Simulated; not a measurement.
# Density of states of amorphous Si₀.₈₇₅Ge₀.₁₂₅ by PBEsol, PBE and r²SCAN

Amorphous Si₀.₈₇₅Ge₀.₁₂₅. The cell has 72 atoms. It was melted and quenched with a classical force field, then relaxed with PBE. The same atoms were then run with PBEsol, PBE and r²SCAN, each at the Γ point alone. Each curve has its zero at its own highest filled level.

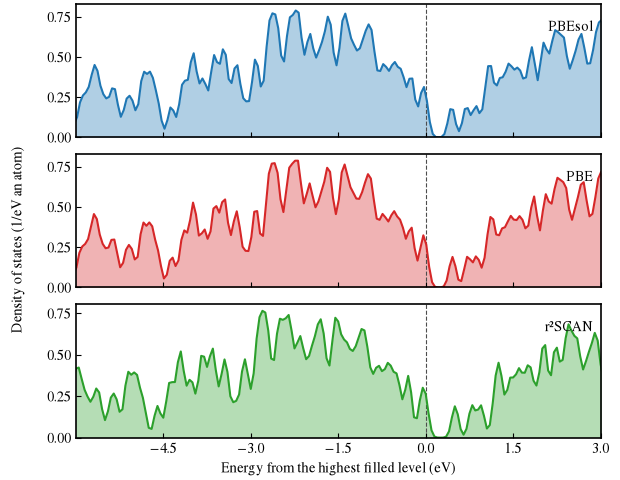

| functional | gap (eV) |
| --- | --- |
| PBEsol | 0.45 |
| PBE | 0.46 |
| r²SCAN | 0.51 |

From PBEsol to r²SCAN the gap grows by 0.06 eV, from 0.45 to 0.51 eV.

Unless a measurement is named, the values are calculated.

Run times and hardware (SCF and DOS, Si7Ge, 72 atoms, k-mesh 1×1×1), all on 4 threads of Arm Neoverse V1, shared host:

| level | cutoff | wall time |
| --- | --- | --- |
| PBE | 420 eV | 15 s |
| r2SCAN | 500 eV | 46 s |
| PBEsol | 420 eV | 14 s |
